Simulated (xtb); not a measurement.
Run report: CH$_{6}$BSi, frequency calculation (part 1 of 2)

The run: frequency calculation of CH$_{6}$BSi, multiplicity 2, SMILES C[B][SiH3]. Method and program: GFN2-xTB (xtb 6.7.1).

The geometry was optimised with GFN2-xTB.

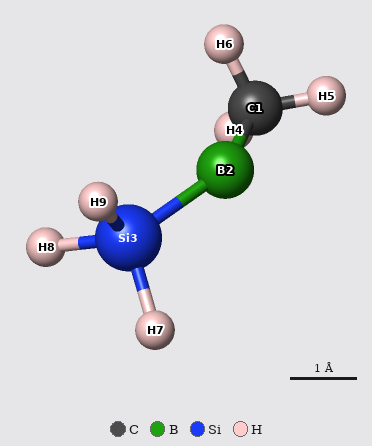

*The structure as given in the input (ball-and-stick view, seen at a tilt; atoms are numbered from 1 in the order of the input).*

Bond lengths as drawn: B–C 1.54 Å, B–Si 1.91 Å, C–H 1.09 Å and H–Si 1.48 Å.

Key numbers:

```csv
quantity,value
outcome,converged
electrons treated,17
total energy,−8.042276 hartree
dispersion energy,−0.004088 hartree
basis functions,24
zero-point energy,0.060471 hartree
dipole moment,2.62 D
"wavenumbers, lowest and highest",65 and 2973 cm⁻¹
hardware,"1 thread of Intel Xeon @ 2.70GHz, 189 GiB of memory available, shared host"
peak memory,0.071 GiB
```

Remarks:

Settings chosen away from the usual ones: method = gfn2-xtb; task = frequencies; x = {"hess_scc_accuracy": 1}; geo = {"prev": "A"}. The record of the run, not the program, notes: no spin polarisation: high-spin states lie too high.

Input (struc.tmol):
```
$coord
     -1.353610823069      2.065319476126     -2.018170809317  c
      0.676238493697      0.899169484619     -0.277033849870  b
      1.436966642427     -1.915180735524      1.857733061336  si
     -2.263986383608      0.676106212869     -3.247191988989  h
     -0.727468968936      3.620526282171     -3.222890111027  h
     -2.847779475289      2.829600309970     -0.811826343139  h
      3.853680691427     -3.103081474725      1.132153818525  h
     -0.317247221802     -4.095225484677      2.054529139954  h
      1.710428909921     -1.064558315047      4.500590635670  h
$end
```

File .CHRG:
```
0
```

File .UHF:
```
1
```

File xtb.inp:
```
$hess
   sccacc=1
$end
```

Launch command:
```bash
xtb --input xtb.inp --hess --gfn 2 -- struc.tmol > struc.out 2> xtb.err
```

What the program printed:
```
* xtb version 6.7.1
   ID    Z sym.   atoms
    1    6 c      1
    2    5 b      2
    3   14 si     3
    4    1 h      4-9

           -------------------------------------------------
          |                Calculation Setup                |
           -------------------------------------------------

          program call               : xtb --input xtb.inp --hess --gfn 2 -- struc.tmol
          coordinate file            : struc.tmol
          omp threads                :                     1

           -------------------------------------------------
          |                 G F N 2 - x T B                 |
           -------------------------------------------------

      * Hamiltonian:
        H0-scaling (s, p, d)           1.850000    2.230000    2.230000
        zeta-weighting                 0.500000
      * Dispersion:
        s8                             2.700000
        a1                             0.520000
        a2                             5.000000
        s9                             5.000000
      * Repulsion:
        kExp                           1.500000    1.000000
        rExp                           1.000000
      * Coulomb:
        alpha                          2.000000
        third order                    shell-resolved
        anisotropic                    true
        a3                             3.000000
        a5                             4.000000
        cn-shift                       1.200000
        cn-exp                         4.000000
        max-rad                        5.000000

          ...................................................
          :                      SETUP                      :
          :.................................................:
          :  # basis functions                  24          :
          :  # atomic orbitals                  23          :
          :  # shells                           13          :
          :  # electrons                        17          :
          :  max. iterations                   250          :
          :  Hamiltonian                  GFN2-xTB          :
          :  restarted?                      false          :
          :  GBSA solvation                  false          :
          :  PC potential                    false          :
          :  electronic temp.          300.0000000     K    :
          :  accuracy                    1.0000000          :
          :  -> integral cutoff          0.2500000E+02      :
          :  -> integral neglect         0.1000000E-07      :
          :  -> SCF convergence          0.1000000E-05 Eh   :
          :  -> wf. convergence          0.1000000E-03 e    :
          :  Broyden damping             0.4000000          :
          :  net charge                          0          :
          :  unpaired electrons                  1          :
          ...................................................

 iter      E             dE          RMSdq      gap      omega  full diag
   1     -7.9697455 -0.796975E+01  0.865E+00    0.30       0.0  T
   2     -8.0679942 -0.982487E-01  0.558E+00    0.36       1.0  T
   3     -8.1063751 -0.383810E-01  0.358E+00    0.39       1.0  T
   4     -8.1384498 -0.320746E-01  0.118E+00    0.50       1.0  T
   5     -8.1436742 -0.522441E-02  0.414E-01    0.50       1.0  T
   6     -8.1439081 -0.233925E-03  0.126E-01    0.51       1.0  T
   7     -8.1439421 -0.340307E-04  0.351E-02    0.51       1.0  T
   8     -8.1439431 -0.947233E-06  0.171E-02    0.51       2.0  T
   9     -8.1439430  0.123076E-06  0.630E-03    0.51       5.3  T
  10     -8.1439431 -0.165724E-06  0.275E-03    0.51      12.1  T
  11     -8.1439432 -0.567437E-07  0.484E-04    0.51      68.8  T
  12     -8.1439432 -0.583807E-09  0.267E-04    0.51     124.8  T

   *** convergence criteria satisfied after 12 iterations ***

         #    Occupation            Energy/Eh            Energy/eV
      -------------------------------------------------------------
         1        2.0000           -0.6753427             -18.3770
       ...           ...                  ...                  ...
         3        2.0000           -0.4763787             -12.9629
         4        2.0000           -0.4753662             -12.9354
         5        2.0000           -0.4586174             -12.4796
         6        2.0000           -0.4008358             -10.9073
         7        2.0000           -0.4005143             -10.8985
         8        2.0000           -0.3797741             -10.3342
         9        0.9999           -0.2829366              -7.6991 (HOMO)
        10        0.0001           -0.2642139              -7.1896 (LUMO)
        11                         -0.1322868              -3.5997
        12                         -0.1265501              -3.4436
        13                         -0.1194684              -3.2509
        14                         -0.0372157              -1.0127
       ...                                ...                  ...
        23                          0.7859161              21.3859
      -------------------------------------------------------------
                  HL-Gap            0.0187227 Eh            0.5095 eV
             Fermi-level           -0.3024653 Eh           -8.2305 eV

 SCC (total)                   0 d,  0 h,  0 min,  0.004 sec
 SCC setup                      ...        0 min,  0.000 sec (  2.122%)
 Dispersion                     ...        0 min,  0.000 sec (  0.971%)
 classical contributions        ...        0 min,  0.000 sec (  0.346%)
 integral evaluation            ...        0 min,  0.001 sec ( 12.029%)
 iterations                     ...        0 min,  0.002 sec ( 50.483%)
 molecular gradient             ...        0 min,  0.001 sec ( 29.035%)
 printout                       ...        0 min,  0.000 sec (  4.830%)

         :::::::::::::::::::::::::::::::::::::::::::::::::::::
         ::                     SUMMARY                     ::
         :::::::::::::::::::::::::::::::::::::::::::::::::::::
         :: total energy              -8.042275885312 Eh    ::
         :: gradient norm              0.000028714767 Eh/a0 ::
         :: HOMO-LUMO gap              0.509470770608 eV    ::
         ::.................................................::
         :: SCC energy                -8.143941183270 Eh    ::
         :: -> isotropic ES            0.018161705696 Eh    ::
         :: -> anisotropic ES          0.003270670993 Eh    ::
         :: -> anisotropic XC          0.002671990757 Eh    ::
         :: -> dispersion             -0.004088217192 Eh    ::
         :: repulsion energy           0.101665297958 Eh    ::
         :: add. restraining           0.000000000000 Eh    ::
         :: total charge               0.000000000000 e     ::
         :::::::::::::::::::::::::::::::::::::::::::::::::::::

           -------------------------------------------------
          |                Numerical Hessian                |
           -------------------------------------------------
step length          :   0.00500
SCC accuracy         :   1.00000
Hessian scale factor :   1.00000
frozen atoms in %    :   0.00000    0
RMS gradient         :   0.00003
estimated CPU  time      0.00 min

writing file <hessian>.

 projected vibrational frequencies (cm⁻¹)
eigval :       -0.00    -0.00    -0.00    -0.00     0.00     0.00
eigval :       64.87   104.68   141.21   474.59   482.41   592.60
eigval :      646.62   778.09   850.08   863.41   875.39  1181.52
eigval :     1364.49  1444.67  1471.79  2058.49  2134.97  2148.36
eigval :     2937.75  2954.93  2972.70
           -------------------------------------------------
          |                Property Printout                |
           -------------------------------------------------

    * Orbital Energies and Occupations

         #    Occupation            Energy/Eh            Energy/eV
      -------------------------------------------------------------
         1        2.0000           -0.6753410             -18.3770
         2        2.0000           -0.5858472             -15.9417
         3        2.0000           -0.4763791             -12.9629
         4        2.0000           -0.4753666             -12.9354
         5        2.0000           -0.4586160             -12.4796
         6        2.0000           -0.4008346             -10.9073
         7        2.0000           -0.4005130             -10.8985
         8        2.0000           -0.3797716             -10.3341
         9        0.9999           -0.2829322              -7.6990 (HOMO)
        10        0.0001           -0.2642096              -7.1895 (LUMO)
        11                         -0.1322851              -3.5997
        12                         -0.1265483              -3.4436
        13                         -0.1194664              -3.2508
        14                         -0.0372141              -1.0126
        15                         -0.0190234              -0.5177
        16                          0.1728315               4.7030
        17                          0.2064301               5.6172
        18                          0.2147503               5.8437
        19                          0.3062288               8.3329
        20                          0.4780536              13.0085
       ...                                ...                  ...
        23                          0.7859184              21.3859
      -------------------------------------------------------------
                  HL-Gap            0.0187226 Eh            0.5095 eV
             Fermi-level           -0.3024614 Eh           -8.2304 eV
```

The xtb run behind this (9 atoms in its input) took 0.19 s (wall time) on one thread of Intel Xeon at 2.7 GHz. The machine was shared, so the time is rough.
